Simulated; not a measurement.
Geometry relaxation, with input and output: C₄H₁₇NSi₂Zn (part 2 of 2)

Continued. System: C₄H₁₇NSi₂Zn. Method: RKS PBE0-D4/def2-SVP. The input holds or restrains some coordinates.

**Trajectory as extended XYZ, continued**
```
25
Properties=species:S:1:pos:R:3:forces:R:3 step=4 energy=-70053.71657
Zn   -0.2756   -0.8081    0.3881    0.3981  -0.0092  -0.2508
C     1.8035   -0.5186   -0.5226   -0.3201  -0.2363   0.0967
C     1.7372    0.0521   -1.9314   -0.0881   0.2251  -0.0357
C    -1.8365   -1.9459    0.0380   -0.0863  -0.1626   0.0398
C    -2.3653   -1.8095   -1.3851    0.0297   0.2548  -0.1461
H     1.1301    0.3897    0.4095    0.1647  -0.1600  -0.2933
N     0.3603    1.0412    1.1898   -0.2071  -0.0231   0.0479
Si    1.0100    1.1195    2.7957    0.1182  -0.0632   0.3342
Si   -0.5772    2.3035    0.4506   -0.1583   0.2864  -0.1415
H     1.8609   -1.6221   -0.5694    0.0177  -0.0688   0.0892
H     2.7443   -0.2274   -0.0237    0.0380   0.0027   0.0365
H     0.8891   -0.3515   -2.5094   -0.0055  -0.0172   0.0338
H     2.6450   -0.1261   -2.5338    0.0129  -0.0464   0.0616
H     1.5932    1.1450   -1.8951    0.0137   0.0535  -0.0965
H    -2.6231   -1.6750    0.7615   -0.0176  -0.0008   0.0390
H    -1.5996   -3.0057    0.2297    0.1057   0.0207   0.1425
H    -2.6132   -0.7620   -1.6195   -0.0562   0.0218  -0.0804
H    -3.2821   -2.3972   -1.5687    0.0209  -0.0425   0.0835
H    -1.6265   -2.1300   -2.1376    0.0141  -0.0195   0.0079
H    -0.0626    1.2054    3.8359    0.0005  -0.0046   0.0001
H     1.9366    2.2795    2.9896   -0.0105   0.0053  -0.0147
H     1.7788   -0.1504    3.0087   -0.0015   0.0252   0.0265
H    -1.0786    1.7722   -0.8600    0.0005  -0.0149   0.0002
H     0.2160    3.5435    0.1776    0.0091  -0.0099   0.0238
H    -1.7648    2.6781    1.2815    0.0074  -0.0166  -0.0041
25
Properties=species:S:1:pos:R:3:forces:R:3 step=5 energy=-70053.72889
Zn   -0.2652   -0.7986    0.3544    0.2152  -0.0522  -0.2255
C     1.8145   -0.4962   -0.5505   -0.4111  -0.1188   0.1615
C     1.7658    0.0345   -1.9794   -0.0124  -0.0132  -0.0037
C    -1.8384   -1.9359    0.0560   -0.0158  -0.0025   0.0121
C    -2.3884   -1.8249   -1.3655   -0.0050   0.0006  -0.0211
H     1.0880    0.3905    0.3623    0.4901   0.0482  -0.1715
N     0.3563    1.0479    1.1737   -0.2717   0.1749   0.3420
Si    0.9836    1.0856    2.8115   -0.0429  -0.0124  -0.2188
Si   -0.5655    2.3547    0.4626    0.0557  -0.0741   0.0044
H     1.9106   -1.5991   -0.5499    0.0039  -0.0105  -0.0001
H     2.7253   -0.1516   -0.0251   -0.0204  -0.0159  -0.0410
H     0.9114   -0.3758   -2.5438    0.0065   0.0053   0.0211
H     2.6729   -0.2086   -2.5592    0.0069   0.0013   0.0118
H     1.6586    1.1317   -2.0049   -0.0049   0.0128   0.0217
H    -2.6134   -1.6517    0.7886    0.0155   0.0030   0.0020
H    -1.5830   -2.9858    0.2793    0.0393   0.0127   0.0295
H    -2.6870   -0.7949   -1.6199    0.0100   0.0157   0.0021
H    -3.2826   -2.4554   -1.5137   -0.0047  -0.0126   0.0103
H    -1.6524   -2.1396   -2.1239    0.0046   0.0109   0.0156
H    -0.1070    1.1221    3.8321   -0.0331  -0.0090   0.0209
H     1.8809    2.2579    3.0499    0.0084   0.0257  -0.0006
H     1.7742   -0.1699    3.0018    0.0143  -0.0371   0.0206
H    -1.0025    1.8813   -0.8893   -0.0191  -0.0010  -0.0452
H     0.2289    3.6089    0.2926    0.0314   0.0275   0.0152
H    -1.7856    2.6728    1.2606   -0.0607   0.0208   0.0367
25
Properties=species:S:1:pos:R:3:forces:R:3 step=6 energy=-70053.74131
Zn   -0.2712   -0.7929    0.3377    0.3998   0.0653  -0.1509
C     1.8170   -0.5047   -0.5521   -0.3766  -0.1329   0.1389
C     1.7671    0.0543   -1.9694    0.0104   0.0111  -0.0206
C    -1.8373   -1.9384    0.0657   -0.0221  -0.0051  -0.0007
C    -2.3955   -1.8342   -1.3534   -0.0251  -0.0152  -0.0191
H     1.1241    0.4044    0.3648    0.2240  -0.0963  -0.1619
N     0.3627    1.0481    1.1598   -0.2446   0.1460   0.2122
Si    0.9704    1.0773    2.7994   -0.0275   0.0127  -0.0324
Si   -0.5545    2.3564    0.4468    0.0195   0.0079   0.0196
H     1.8868   -1.6109   -0.5700    0.0073   0.0311  -0.0033
H     2.7428   -0.1928   -0.0334   -0.0089  -0.0151  -0.0152
H     0.9067   -0.3381   -2.5375    0.0069   0.0077   0.0073
H     2.6709   -0.1818   -2.5580   -0.0112   0.0064   0.0047
H     1.6662    1.1536   -1.9691    0.0039  -0.0214   0.0038
H    -2.6080   -1.6586    0.8044    0.0160   0.0051  -0.0037
H    -1.5626   -2.9826    0.2953    0.0043   0.0163  -0.0050
H    -2.7006   -0.8053   -1.6091    0.0069  -0.0215   0.0181
H    -3.2860   -2.4723   -1.4973    0.0154   0.0077   0.0050
H    -1.6585   -2.1435   -2.1131   -0.0058   0.0014   0.0099
H    -0.1352    1.1147    3.8074   -0.0004  -0.0066  -0.0035
H     1.8645    2.2521    3.0484    0.0034  -0.0111   0.0057
H     1.7531   -0.1837    3.0038    0.0032   0.0053  -0.0021
H    -0.9970    1.8890   -0.9086    0.0053   0.0140   0.0043
H     0.2493    3.6087    0.2883    0.0024  -0.0045  -0.0051
H    -1.7750    2.6815    1.2492   -0.0063  -0.0082  -0.0062
25
Properties=species:S:1:pos:R:3:forces:R:3 step=7 energy=-70053.74475
Zn   -0.2703   -0.7897    0.3231    0.4263   0.0890  -0.1632
C     1.8207   -0.5027   -0.5606   -0.3464  -0.1135   0.0880
C     1.7846    0.0687   -1.9743    0.0138  -0.0034   0.0004
C    -1.8371   -1.9408    0.0776   -0.0203  -0.0220  -0.0056
C    -2.4195   -1.8604   -1.3332    0.0003   0.0032   0.0025
H     1.1333    0.4135    0.3533    0.1517  -0.1250  -0.1374
N     0.3626    1.0526    1.1430   -0.2127   0.1417   0.1994
Si    0.9487    1.0648    2.7902    0.0046  -0.0049  -0.0019
Si   -0.5349    2.3789    0.4395   -0.0087   0.0102  -0.0082
H     1.8870   -1.6081   -0.5919   -0.0136   0.0048   0.0122
H     2.7477   -0.2050   -0.0365    0.0010  -0.0014  -0.0031
H     0.9215   -0.3064   -2.5488   -0.0045  -0.0002  -0.0006
H     2.6872   -0.1745   -2.5612   -0.0043   0.0021   0.0033
H     1.6987    1.1683   -1.9651    0.0009   0.0078   0.0032
H    -2.5966   -1.6530    0.8246    0.0078   0.0001  -0.0013
H    -1.5562   -2.9813    0.3163    0.0090   0.0161   0.0059
H    -2.7412   -0.8382   -1.5922    0.0007  -0.0033  -0.0012
H    -3.3039   -2.5104   -1.4552    0.0012  -0.0030   0.0058
H    -1.6911   -2.1684   -2.1013   -0.0041   0.0001   0.0040
H    -0.1689    1.0790    3.7849   -0.0058  -0.0013  -0.0033
H     1.8348    2.2387    3.0683   -0.0026   0.0022   0.0013
H     1.7390   -0.1926    2.9878   -0.0035  -0.0032  -0.0045
H    -0.9356    1.9557   -0.9419    0.0018   0.0003  -0.0014
H     0.2706    3.6359    0.3412    0.0062   0.0019   0.0065
H    -1.7814    2.6755    1.2126    0.0012   0.0016  -0.0009
25
Properties=species:S:1:pos:R:3:forces:R:3 step=8 energy=-70053.74681
Zn   -0.2745   -0.7692    0.2870    0.4188   0.0998  -0.1478
C     1.8238   -0.4932   -0.5829   -0.3151  -0.0964   0.0731
C     1.8214    0.0958   -1.9907   -0.0082  -0.0098   0.0133
C    -1.8342   -1.9435    0.1009   -0.0214  -0.0183  -0.0456
C    -2.4624   -1.9146   -1.2939   -0.0089  -0.0059   0.0437
H     1.1421    0.4274    0.3310    0.1282  -0.1273  -0.1580
N     0.3657    1.0672    1.1144   -0.2109   0.1521   0.2060
Si    0.9100    1.0371    2.7770   -0.0303   0.0171  -0.0001
Si   -0.4961    2.4267    0.4266    0.0048   0.0445  -0.0166
H     1.8629   -1.5995   -0.6273   -0.0082  -0.0031   0.0020
H     2.7534   -0.2277   -0.0452   -0.0191  -0.0023  -0.0026
H     0.9518   -0.2440   -2.5782    0.0146   0.0055   0.0049
H     2.7221   -0.1704   -2.5709   -0.0095   0.0009   0.0041
H     1.7715    1.1977   -1.9693    0.0002  -0.0053   0.0067
H    -2.5756   -1.6475    0.8630    0.0080   0.0011  -0.0066
H    -1.5276   -2.9720    0.3617   -0.0004   0.0261  -0.0091
H    -2.8209   -0.9077   -1.5672    0.0080  -0.0261   0.0095
H    -3.3322   -2.5930   -1.3711    0.0386   0.0311   0.0055
H    -1.7493   -2.2209   -2.0769   -0.0081  -0.0057   0.0059
H    -0.2367    1.0093    3.7404    0.0199   0.0004  -0.0145
H     1.7727    2.2149    3.1150   -0.0090  -0.0349  -0.0086
H     1.7030   -0.2220    2.9552    0.0030   0.0118   0.0013
H    -0.8249    2.0743   -0.9978    0.0215   0.0252   0.0872
H     0.3154    3.6902    0.4454   -0.0486  -0.0803  -0.0170
H    -1.7815    2.6844    1.1539    0.0323  -0.0002  -0.0366
25
Properties=species:S:1:pos:R:3:forces:R:3 step=9 energy=-70053.74799
Zn   -0.2777   -0.7658    0.2830    0.4186   0.0935  -0.1423
C     1.8218   -0.4916   -0.5844   -0.3391  -0.1074   0.0880
C     1.8235    0.1040   -1.9888   -0.0048   0.0030   0.0106
C    -1.8332   -1.9458    0.1021   -0.0073   0.0020  -0.0334
C    -2.4638   -1.9219   -1.2905   -0.0019  -0.0015   0.0313
H     1.1384    0.4280    0.3292    0.1500  -0.1342  -0.1642
N     0.3638    1.0687    1.1136   -0.2367   0.1569   0.2206
Si    0.9043    1.0323    2.7765    0.0140   0.0078   0.0035
Si   -0.4921    2.4318    0.4268    0.0035   0.0155  -0.0478
H     1.8549   -1.5983   -0.6326   -0.0036   0.0098  -0.0007
H     2.7504   -0.2319   -0.0429   -0.0100  -0.0018  -0.0003
H     0.9545   -0.2308   -2.5798    0.0084   0.0042   0.0032
H     2.7246   -0.1610   -2.5684   -0.0029   0.0009   0.0001
H     1.7757    1.2060   -1.9607    0.0015  -0.0102   0.0003
H    -2.5735   -1.6502    0.8651    0.0008   0.0011   0.0004
H    -1.5214   -2.9717    0.3649    0.0003   0.0075  -0.0043
H    -2.8210   -0.9161   -1.5674    0.0030  -0.0150   0.0041
H    -3.3343   -2.5985   -1.3625    0.0150   0.0120   0.0012
H    -1.7532   -2.2334   -2.0735   -0.0026  -0.0046   0.0011
H    -0.2419    1.0084    3.7399    0.0135   0.0023  -0.0124
H     1.7788    2.1999    3.1157   -0.0170  -0.0083   0.0000
H     1.6959   -0.2276    2.9535   -0.0106  -0.0059   0.0002
H    -0.8230    2.0786   -0.9938    0.0054   0.0021   0.0310
H     0.3270    3.6870    0.4291   -0.0256  -0.0341   0.0136
H    -1.7784    2.6999    1.1460    0.0278   0.0045  -0.0039
25
Properties=species:S:1:pos:R:3:forces:R:3 step=10 energy=-70053.74875
Zn   -0.2800   -0.7664    0.2819    0.4093   0.0989  -0.1534
C     1.8180   -0.4905   -0.5886   -0.3606  -0.1135   0.1113
C     1.8306    0.1166   -1.9872   -0.0001  -0.0054   0.0004
C    -1.8324   -1.9495    0.1041    0.0005   0.0020  -0.0001
C    -2.4665   -1.9327   -1.2854    0.0005  -0.0023   0.0016
H     1.1317    0.4264    0.3256    0.1729  -0.1214  -0.1728
N     0.3599    1.0694    1.1109   -0.2261   0.1433   0.2182
Si    0.9010    1.0301    2.7733   -0.0043  -0.0033  -0.0007
Si   -0.4879    2.4361    0.4227   -0.0010  -0.0023  -0.0088
H     1.8410   -1.5967   -0.6468    0.0053   0.0027  -0.0016
H     2.7443   -0.2428   -0.0387    0.0035  -0.0017  -0.0017
H     0.9627   -0.2073   -2.5853   -0.0001   0.0025   0.0014
H     2.7324   -0.1506   -2.5647    0.0012   0.0021   0.0000
H     1.7908    1.2182   -1.9510    0.0010   0.0066   0.0023
H    -2.5709   -1.6536    0.8685   -0.0034  -0.0023   0.0023
H    -1.5160   -2.9730    0.3691   -0.0020  -0.0039   0.0017
H    -2.8253   -0.9290   -1.5664   -0.0007  -0.0008  -0.0004
H    -3.3364   -2.6097   -1.3518    0.0012   0.0002   0.0013
H    -1.7584   -2.2479   -2.0691   -0.0006  -0.0019   0.0001
H    -0.2448    1.0219    3.7360    0.0006  -0.0005  -0.0022
H     1.7862    2.1884    3.1120    0.0019   0.0006  -0.0004
H     1.6749   -0.2405    2.9528   -0.0020  -0.0007  -0.0004
H    -0.8250    2.0824   -0.9942    0.0006   0.0002   0.0008
H     0.3376    3.6844    0.4258    0.0017  -0.0016   0.0004
H    -1.7675    2.7163    1.1467    0.0004   0.0027   0.0008
25
Properties=species:S:1:pos:R:3:forces:R:3 step=11 energy=-70053.74943
Zn   -0.2860   -0.7597    0.2669    0.4033   0.0888  -0.1458
C     1.8144   -0.4876   -0.5990   -0.3591  -0.1153   0.1136
C     1.8477    0.1440   -1.9863   -0.0030  -0.0013  -0.0061
C    -1.8320   -1.9545    0.1143    0.0046   0.0019   0.0106
C    -2.4812   -1.9628   -1.2677   -0.0037  -0.0049  -0.0112
H     1.1270    0.4289    0.3146    0.1839  -0.1221  -0.1638
N     0.3563    1.0735    1.0998   -0.2277   0.1424   0.2066
Si    0.8842    1.0176    2.7658    0.0009  -0.0109  -0.0019
Si   -0.4706    2.4539    0.4134    0.0033  -0.0105   0.0098
H     1.8212   -1.5933   -0.6770    0.0059   0.0155  -0.0039
H     2.7395   -0.2638   -0.0363   -0.0059  -0.0023  -0.0074
H     0.9791   -0.1551   -2.5968    0.0080   0.0054   0.0084
H     2.7495   -0.1274   -2.5615    0.0012   0.0026  -0.0010
H     1.8255    1.2457   -1.9305    0.0004  -0.0049   0.0019
H    -2.5647   -1.6545    0.8828   -0.0034  -0.0013   0.0003
H    -1.5044   -2.9717    0.3902   -0.0028  -0.0022   0.0007
H    -2.8499   -0.9661   -1.5601   -0.0014   0.0011   0.0001
H    -3.3471   -2.6466   -1.3140   -0.0006  -0.0006   0.0006
H    -1.7798   -2.2856   -2.0545    0.0006  -0.0003   0.0020
H    -0.2690    1.0169    3.7193   -0.0026   0.0022   0.0009
H     1.7821    2.1615    3.1188    0.0025   0.0030   0.0009
H     1.6396   -0.2648    2.9428   -0.0023   0.0035  -0.0012
H    -0.7972    2.1160   -1.0087   -0.0041  -0.0040  -0.0138
H     0.3689    3.6916    0.4361    0.0100   0.0127  -0.0032
H    -1.7529    2.7440    1.1278   -0.0080   0.0015   0.0029
25
Properties=species:S:1:pos:R:3:forces:R:3 step=12 energy=-70053.74982
Zn   -0.2930   -0.7546    0.2513    0.3842   0.0800  -0.1547
C     1.8070   -0.4843   -0.6161   -0.3271  -0.1272   0.1112
C     1.8689    0.1866   -1.9848   -0.0278   0.0133   0.0045
C    -1.8345   -1.9599    0.1298    0.0024  -0.0074   0.0078
C    -2.4982   -2.0039   -1.2449   -0.0054  -0.0027  -0.0097
H     1.1239    0.4274    0.3055    0.1702  -0.1037  -0.1738
N     0.3533    1.0755    1.0879   -0.2147   0.1412   0.2039
Si    0.8627    1.0010    2.7589    0.0026  -0.0006  -0.0012
Si   -0.4453    2.4722    0.3999    0.0049  -0.0193   0.0141
H     1.7926   -1.5878   -0.7271    0.0074   0.0387  -0.0036
H     2.7309   -0.2962   -0.0371   -0.0230  -0.0074  -0.0227
H     0.9996   -0.0750   -2.6126    0.0291   0.0115   0.0258
H     2.7706   -0.0883   -2.5586   -0.0001   0.0005   0.0029
H     1.8713    1.2874   -1.8971   -0.0022  -0.0362   0.0002
H    -2.5621   -1.6501    0.8995   -0.0009   0.0014  -0.0039
H    -1.4967   -2.9691    0.4243   -0.0056   0.0067  -0.0036
H    -2.8774   -1.0166   -1.5562    0.0020  -0.0071   0.0052
H    -3.3597   -2.6949   -1.2663    0.0069   0.0067   0.0019
H    -1.8032   -2.3397   -2.0319    0.0010   0.0018   0.0064
H    -0.3010    1.0170    3.6995    0.0000  -0.0015   0.0023
H     1.7775    2.1267    3.1282    0.0010  -0.0035   0.0004
H     1.5927   -0.2967    2.9356   -0.0060   0.0105  -0.0003
H    -0.7624    2.1481   -1.0271   -0.0033  -0.0065  -0.0184
H     0.4140    3.6960    0.4386    0.0073   0.0103  -0.0013
H    -1.7313    2.7791    1.1010   -0.0029   0.0006   0.0065
```

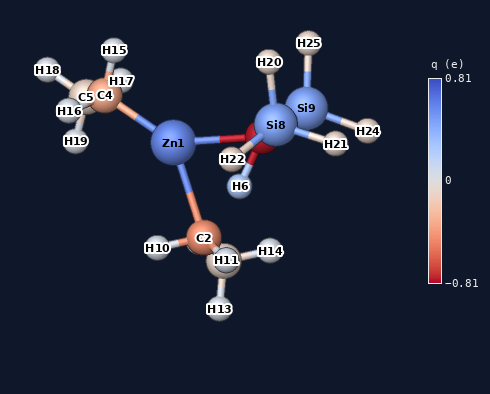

Mulliken charges, as the colour of each atom (ball-and-stick view, seen at a tilt; atoms are numbered from 1 in the order of the input; Mulliken charges depend strongly on the basis). By element: Zn +0.56, C −0.43 to −0.07, H −0.09 to +0.25, N −0.77 and Si +0.45 to +0.46 e.

**Results in brief**

| quantity | value |
| --- | --- |
| outcome | converged under the restraints of the input |
| total energy | −70053.7499 eV |
| mean-field energy | −70053.1764 eV |
| dispersion energy | −0.5734 eV |
| SCF solution under orbital rotations | stable |
| largest force (length of the vector) at the end, held atoms and coordinates included | 0.422 eV/Å |
| dipole moment | 0.48 D |
| wall time | 21 s (CPU time 44 s) |
| peak memory | 1.1 GiB |

Hardware: one NVIDIA H100 GPU, with 4 threads of AMD EPYC 7R13. The host and GPU were shared, and the program was a development build.
